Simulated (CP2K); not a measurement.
# PM3 run of CH5BN2 (SMILES B1NCN1)

Aim: the vertical ionisation energy of CH5BN2 at PM3, from 2 runs. 

The results are computed with CP2K 2026.2.

1 further run of the same task is left out (it didn't finish). Runs told in other sessions of the task aren't counted.

### Step 1. The molecule

CH5BN2 has 9 atoms, charge 0, and is taken as a singlet. As SMILES, `B1NCN1`. The coordinates come from a PBE0-D4/def2-TZVP relaxation.

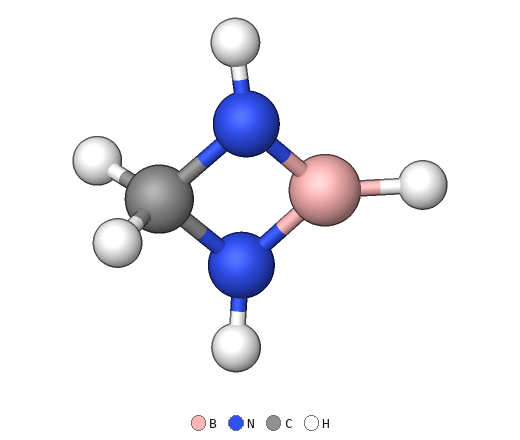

Viewed from a chosen angle; boron pink, nitrogen blue, carbon grey, hydrogen white.

### Step 2. The energy at PM3

molecule.xyz reads:

```xyz
9

B     -0.538100     0.903800    -0.424200
N      0.763900     0.350100    -0.630900
C      0.430100    -0.702400     0.322000
N     -0.891500    -0.116200     0.513500
H     -1.109600     1.851900    -0.864600
H      1.686500     0.722000    -0.761500
H      0.420000    -1.707100    -0.117100
H      1.046900    -0.704100     1.228600
H     -1.719800    -0.644400     0.717000
```

qs.inp reads:

```
&GLOBAL
 PROJECT_NAME qs
 RUN_TYPE ENERGY
 PRINT_LEVEL MEDIUM
&END GLOBAL
&FORCE_EVAL
 METHOD Quickstep
 &DFT
  # Quickstep
  &QS
   METHOD PM3
   EPS_DEFAULT 1.0E-10
   &SE
    &COULOMB
     CUTOFF [angstrom] 50
     RC_RANGE [angstrom] 0
    &END COULOMB
    &EXCHANGE
     CUTOFF [angstrom] 50
     RC_RANGE [angstrom] 0
    &END EXCHANGE
   &END SE
  &END QS
  # cluster boundary conditions
  &POISSON
   PERIODIC NONE
   POISSON_SOLVER ANALYTIC
  &END POISSON
  &SCF
   SCF_GUESS ATOMIC
   EPS_SCF 1.0E-06
   MAX_SCF 30
   &OT
    MINIMIZER CG
    PRECONDITIONER FULL_SINGLE_INVERSE
   &END OT
   &OUTER_SCF
    EPS_SCF 1.0E-06
    MAX_SCF 8
   &END OUTER_SCF
  &END SCF
  # extra output
  &PRINT
   &MOMENTS
    PERIODIC F
    REFERENCE COM
    MAX_MOMENT 1
   &END MOMENTS
   &MO_CUBES
    NLUMO 3
    NHOMO -1
    WRITE_CUBE F
   &END MO_CUBES
   &HIRSHFELD OFF
   &END HIRSHFELD
  &END PRINT
 &END DFT
 &SUBSYS
  # box in angstrom
  &CELL
   ABC 13.4 13.6 12.1
   PERIODIC NONE
  &END CELL
  &TOPOLOGY
   COORD_FILE_NAME molecule.xyz
   COORD_FILE_FORMAT XYZ
   &CENTER_COORDINATES
   &END CENTER_COORDINATES
  &END TOPOLOGY
 &END SUBSYS
&END FORCE_EVAL
```

On the command line:

```bash
$ OMP_NUM_THREADS=1 cp2k.psmp -i qs.inp -o qs.out
```

The program printed (excerpt; [...] marks lines left out):

```text
CP2K| version string:                                       CP2K version 2026.2
[...]
 GLOBAL| Method name                                                        CP2K
[...]
 GLOBAL| Run type                                                         ENERGY
[...]
                             - Atoms:                                          9
[...]
                             - Spherical basis functions:                     21
[...]
 Number of electrons:                                                         22
[...]
     1 OT CG       0.80E-01    0.0     0.32447282       -17.1678852911 -1.72E+01
[...]
    11 OT CG       0.30E+00    0.0     0.00000054       -21.2625587153 -3.62E-11
  *** SCF run converged in    11 steps ***
  Core-core repulsion energy [eV]:                           1365.41180742732695
  Core Hamiltonian energy [eV]:                              -895.23899427611514
  Two-electron integral energy [eV]:                        -2097.51292024988152
  Electronic energy [eV]:                                   -1943.99545440105589
  Total energy [eV]:                                         -578.58364697372883
  Atomic reference energy [eV]:                               578.32597434738591
  Heat of formation [kcal/mol]:                                -5.94207239554152
[...]
 SE_DIPOLE| Moment [Debye]         -0.75455173       1.25184074      -0.58219262
 SE_DIPOLE| Derivative [a.u.]       0.00000000       0.00000000       0.00000000
 *** WARNING in qs_scf_post_se.F:140 :: Printing of MO cube files not ***
 *** implemented for Semi-Empirical method.                           ***
 ENERGY| Total FORCE_EVAL ( QS ) energy [hartree]            -21.262558715268177
[...]
```

Run time: 0.66 s. Hardware: 1 thread of Arm Neoverse V1, shared host.

### Step 3. The doublet cation at the same level

molecule.xyz is that of step 2.

mol.inp reads:

```
&GLOBAL
  PROJECT_NAME mol
  RUN_TYPE ENERGY
  PRINT_LEVEL MEDIUM
&END GLOBAL

&FORCE_EVAL
  METHOD Quickstep
  &DFT
    CHARGE 1
    MULTIPLICITY 2
    SPIN_POLARIZED T
    &QS
      METHOD PM3
      EPS_DEFAULT 1.0E-10
      &SE
        &COULOMB
          CUTOFF [angstrom] 50
          RC_RANGE [angstrom] 0
        &END COULOMB
        &EXCHANGE
          CUTOFF [angstrom] 50
          RC_RANGE [angstrom] 0
        &END EXCHANGE
      &END SE
    &END QS
    &POISSON
      PERIODIC NONE
      POISSON_SOLVER ANALYTIC
    &END POISSON
    &SCF
      SCF_GUESS ATOMIC
      EPS_SCF 1.0E-06
      MAX_SCF 30
      &OT ON
        MINIMIZER CG
        PRECONDITIONER FULL_SINGLE_INVERSE
      &END OT
      &OUTER_SCF
        EPS_SCF 1.0E-06
        MAX_SCF 8
      &END OUTER_SCF
    &END SCF
    &PRINT
      &MOMENTS
        PERIODIC F
        REFERENCE COM
        MAX_MOMENT 1
      &END MOMENTS
      &MO_CUBES
        NLUMO 3
        NHOMO -1
        WRITE_CUBE F
      &END MO_CUBES
      &HIRSHFELD OFF
      &END HIRSHFELD
    &END PRINT
  &END DFT
  &SUBSYS
    &CELL
      ABC [angstrom] 13.4 13.6 12.1
      PERIODIC NONE
    &END CELL
    &TOPOLOGY
      COORD_FILE_NAME molecule.xyz
      COORD_FILE_FORMAT XYZ
      &CENTER_COORDINATES
      &END CENTER_COORDINATES
    &END TOPOLOGY
  &END SUBSYS
&END FORCE_EVAL
```

On the command line:

```bash
$ OMP_NUM_THREADS=1 cp2k.psmp -i mol.inp > mol.out 2>&1
```

The program printed (excerpt; [...] marks lines left out):

```text
CP2K| version string:                                       CP2K version 2026.2
[...]
 GLOBAL| Method name                                                        CP2K
[...]
 GLOBAL| Run type                                                         ENERGY
[...]
                             - Atoms:                                          9
[...]
                             - Spherical basis functions:                     21
[...]
 Number of electrons:                                                         11
[...]
     1 OT CG       0.80E-01    0.0     0.17111098       -16.7796855680 -1.68E+01
[...]
    19 OT CG       0.51E+00    0.0     0.00000069       -20.9362281295 -2.23E-10
  *** SCF run converged in    19 steps ***
  Core-core repulsion energy [eV]:                           1365.41180742732695
  Core Hamiltonian energy [eV]:                              -860.24589713197736
  Two-electron integral energy [eV]:                        -2149.73930086893006
  Electronic energy [eV]:                                   -1935.11554756644227
  Total energy [eV]:                                         -569.70374013911544
  Atomic reference energy [eV]:                               578.32597434738591
  Heat of formation [kcal/mol]:                               198.83346013119615
[...]
 SE_DIPOLE| Moment [Debye]         -2.03616982       0.75180979       0.78167899
 SE_DIPOLE| Derivative [a.u.]       0.00000000       0.00000000       0.00000000
 *** WARNING in qs_scf_post_se.F:140 :: Printing of MO cube files not ***
 *** implemented for Semi-Empirical method.                           ***
 ENERGY| Total FORCE_EVAL ( QS ) energy [hartree]            -20.936228129458080
[...]
```

It took 1.2 s on 1 thread of Arm Neoverse V1, shared host.

### Step 4. What came out

At PM3:

| quantity | value |
| --- | --- |
| singlet CH5BN2: total energy | -21.26256 Eh |
| singlet CH5BN2: dipole moment | 1.57 D |
| singlet CH5BN2: heat of formation | -5.9 kcal/mol |
| doublet cation: total energy | -20.93623 Eh |
| doublet cation: heat of formation | 198.8 kcal/mol |
| vertical ionisation energy (to the doublet cation) | 8.880 eV |

**Reading.** The vertical ionisation energy comes to 8.88 eV (857 kJ/mol).
